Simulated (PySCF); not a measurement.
# RbNa (SMILES [Na][Rb]) at 3 levels

Wanted: a comparison of 3 runs (HF/STO-3G, B3LYP/STO-3G, B3LYP/def2-SVP) of RbNa. Input form: a Python script.

The results are computed with PySCF 2.14.0.

**1. Starting point**

RbNa has 2 atoms, charge 0, and is taken as a singlet. As SMILES, `[Na][Rb]`. The shape is that of a PBE0-D4/def2-TZVP optimisation.

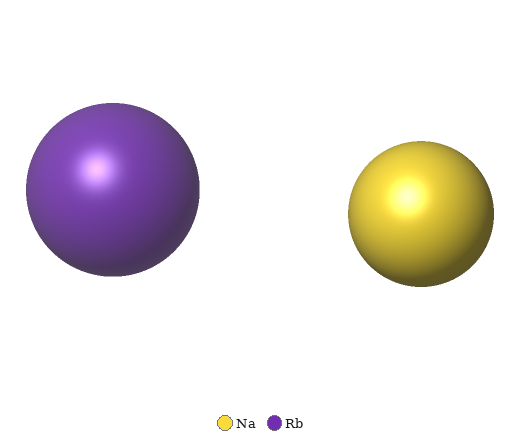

The structure, seen from a chosen angle (sodium yellow, rubidium purple).

**2. Energy and forces at HF/STO-3G (run 1)**

input.xyz

```xyz
2

Na     0.000000     0.000000    -0.211020
Rb     0.000000     0.000000     3.489100
```

job.py

```python
# NaRb
from pyscf import gto

mol = gto.Mole()
mol.atom = 'input.xyz'
mol.basis = 'sto-3g'
mol.spin = 0
mol.max_memory = 1860
mol.verbose = 3
mol.charge = 0
mol.build()

mf = mol.RHF()
mf.conv_tol = 1e-10
mf.kernel()
if not mf.converged:
    mf = mf.newton().run(mf.mo_coeff, mf.mo_occ)

etot = mf.e_tot
print('Final energy', etot)
grad = mf.nuc_grad_method().kernel()
mf.analyze()
```

On the command line:

```console
$ OMP_NUM_THREADS=1 python job.py
```

What it wrote:

```text
converged SCF energy = -3067.28281823248
Final energy -3067.28281823248
--------------- RHF gradients ---------------
         x                y                z
0 Na     0.0000000000    -0.0000000000    -0.0529771507
1 Rb    -0.0000000000     0.0000000000     0.0529771507
----------------------------------------------
**** MO energy ****
MO #1   energy= -545.212982025929  occ= 2
MO #2   energy= -72.8681835315593  occ= 2
MO #3   energy= -67.0686150690438  occ= 2
MO #4   energy= -67.0686150690437  occ= 2
MO #5   energy= -67.068571182058   occ= 2
MO #6   energy= -40.2260531409231  occ= 2
MO #7   energy= -11.324896711247   occ= 2
MO #8   energy= -8.89267460167193  occ= 2
MO #9   energy= -8.89267460167192  occ= 2
MO #10  energy= -8.89248610900461  occ= 2
MO #11  energy= -3.72736733404592  occ= 2
MO #12  energy= -3.72736733404588  occ= 2
MO #13  energy= -3.72717185945015  occ= 2
MO #14  energy= -3.72717185945013  occ= 2
MO #15  energy= -3.72710631370614  occ= 2
MO #16  energy= -2.78854472569294  occ= 2
MO #17  energy= -1.4371369458594   occ= 2
MO #18  energy= -1.43713694585939  occ= 2
MO #19  energy= -1.43578978151163  occ= 2
MO #20  energy= -1.26198308329271  occ= 2
MO #21  energy= -0.595575280477924 occ= 2
MO #22  energy= -0.59472462598717  occ= 2
MO #23  energy= -0.594724625987163 occ= 2
MO #24  energy= 0.123746013418909  occ= 2
MO #25  energy= 0.356896965722136  occ= 0
MO #26  energy= 0.597214154006473  occ= 0
MO #27  energy= 0.641379315925454  occ= 0
MO #28  energy= 0.641379315925467  occ= 0
MO #29  energy= 0.701345425031641  occ= 0
MO #30  energy= 0.701345425031649  occ= 0
MO #31  energy= 0.800409852485604  occ= 0
 ** Mulliken atomic charges  **
charge of    0Na =      0.52020
charge of    1Rb =     -0.52020
Dipole moment(X, Y, Z, Debye):  0.00000,  0.00000, -8.00876
```

Run time: 1.8 s. Hardware: 1 thread of Arm Neoverse N1, shared host; peak memory 0.12 GiB.

**3. Energy and gradient at B3LYP/STO-3G (run 2)**

geometry.xyz

```xyz
2

Na     0.000000     0.000000    -0.211020
Rb     0.000000     0.000000     3.489100
```

input.py

```python
import pyscf.grad
from pyscf import gto, dft

system = gto.M(
    atom='geometry.xyz',
    max_memory=1860,
    spin=0,
    basis='sto-3g',
    charge=0,
    verbose=4,
)

ks = dft.RKS(system)
ks.xc = 'b3lyp'
ks.conv_tol = 1e-10
ks.grids.level = 5
ks.kernel()
if not ks.converged:
    ks = ks.newton().run(ks.mo_coeff, ks.mo_occ)

e_final = ks.e_tot
print('E = %.10f Eh' % e_final)
grad = ks.Gradients().kernel()
ks.analyze()
```

On the command line:

```console
$ OMP_NUM_THREADS=1 python input.py
```

What it wrote:

```text
PySCF version 2.14.0

[... 83 lines left out ...]
Nuclear Repulsion Energy =              58.207605386971238
[... 8 lines left out ...]
MO #3   energy= -64.7414439896757  occ= 2
[... 6 lines left out ...]
MO #10  energy= -7.8478127537234   occ= 2
[... 6 lines left out ...]
MO #17  energy= -1.05114739587132  occ= 2
[... 6 lines left out ...]
MO #24  energy= 0.132115341485731  occ= 2
[... 6 lines left out ...]
MO #31  energy= 0.595170272640596  occ= 0
[... 36 lines left out ...]
Dipole moment(X, Y, Z, Debye):  0.00000, -0.00000, -5.70681
```

It took 5.4 s on 1 thread of Arm Neoverse N1, shared host; peak memory 0.36 GiB.

**4. Energy and forces at B3LYP/def2-SVP (core potential) (run 3)**

run.py

```python
import pyscf.grad
from pyscf import gto, dft

system = gto.Mole()
system.atom = '''
Na     0.000000     0.000000    -0.211020
Rb     0.000000     0.000000     3.489100
'''
system.max_memory = 1860
system.charge = 0
system.basis = 'def2-svp'
system.ecp = {'Rb': 'def2-svp'}
system.verbose = 4
system.build()

calc0 = dft.RKS(system)
calc0.xc = 'b3lyp'
calc0.grids.level = 5
calc0.conv_tol = 1e-10
calc0.kernel()
if not calc0.converged:
    calc0 = calc0.newton().run(calc0.mo_coeff, calc0.mo_occ)

e_final = calc0.e_tot
print('E(%s) = %.9f' % ('B3LYP', e_final))
grad = calc0.Gradients().kernel()
calc0.analyze()
```

On the command line:

```console
$ OMP_NUM_THREADS=1 python run.py
```

What it wrote:

```text
PySCF version 2.14.0

[... 84 lines left out ...]
Two-electron Coulomb Energy =          113.583007674426781
[... 9 lines left out ...]
MO #7   energy= -0.63740274053364  occ= 2
[... 7 lines left out ...]
MO #15  energy= 0.00891282866453624 occ= 0
[... 7 lines left out ...]
MO #23  energy= 0.0813170725163128 occ= 0
[... 7 lines left out ...]
MO #31  energy= 0.273390893286396  occ= 0
[... 7 lines left out ...]
MO #39  energy= 19.1862584658264   occ= 0
[... 44 lines left out ...]
Dipole moment(X, Y, Z, Debye): -0.00000, -0.00000,  2.79430
```

Wall time 5.7 s (1 thread of Arm Neoverse N1, shared host); peak memory 0.42 GiB.

**5. Overview of the runs**

```
run                            level  integration grid  core potential   energy (Eh)  dipole moment (D)  largest force (eV/Å)  wall time
  1                        HF/STO-3G                 –               –  -3067.282818               8.01                 2.724      1.8 s
  2                     B3LYP/STO-3G                 5               –  -3069.172310               5.71                 2.111      5.4 s
  3  B3LYP/def2-SVP (core potential)                 5        def2-svp   -186.351141               2.79                 0.020      5.7 s
```

**6. Summary of results**

```
                       quantity          value
            run 3: total energy  -186.35114 Eh
           run 3: dipole moment         2.79 D
             run 3: HOMO energy       -3.08 eV
             run 3: LUMO energy       -1.43 eV
           run 3: HOMO–LUMO gap        1.65 eV
run 3: largest force on an atom     0.020 eV/Å
```

**Reading.** The dipole moment (its size) runs from 2.79 D (B3LYP/def2-SVP) to 8.01 D (HF/STO-3G). The two ends differ in method and basis and core potential. The two dipoles point in opposite directions. Some runs of one species differ in core potentials or relativity; totals across that change don't compare. In runs 1, 2 the basis is minimal, so the values are rough. In runs 1, 2 relativity is left out where basis or elements ask for it. All runs together took 13 s, the longest 5.7 s.
